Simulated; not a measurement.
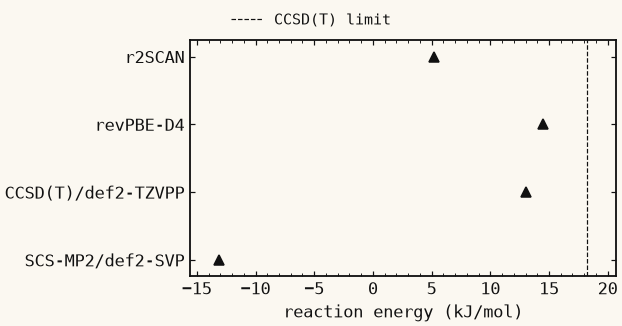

Electronic reaction energy of CH₂BBrO (BrC1BO1) + HF (F) → CH₂BFO (FC1BO1) + HBr (Br) (SMILES in brackets) at several levels (functionals in def2-TZVPP unless a basis is named), isolated molecules at PBE0-D4 triple-zeta geometries, minima by their frequencies, no zero-point or thermal terms. The line is frozen-core CCSD(T) at the basis limit (MP2 extrapolated from triple and quadruple zeta, plus CCSD(T) less MP2 in a smaller set). No dispersion term is added to r2SCAN. The distance of CCSD(T)/def2-TZVPP and SCS-MP2/def2-SVP to the limit includes basis error. The limit lies 5.2 kJ/mol from CCSD(T)/def2-TZVPP, so the line itself is uncertain by a part of that.

What range do the values span, the line included?

Answer. From −13.1 kJ/mol (SCS-MP2/def2-SVP) to 18.2 kJ/mol (CCSD(T) limit).

Give the values.

Answer.
```csv
level,kJ/mol,less CCSD(T) limit
r2SCAN,5.2,−13.0
revPBE-D4,14.5,−3.8
CCSD(T)/def2-TZVPP,13.1,−5.2
SCS-MP2/def2-SVP,−13.1,−31.3
CCSD(T) limit,18.2,0.0
```

Note: no scalar relativity up to krypton; outer-core shells are correlated without core-valence functions, which makes the correlated values less sure.
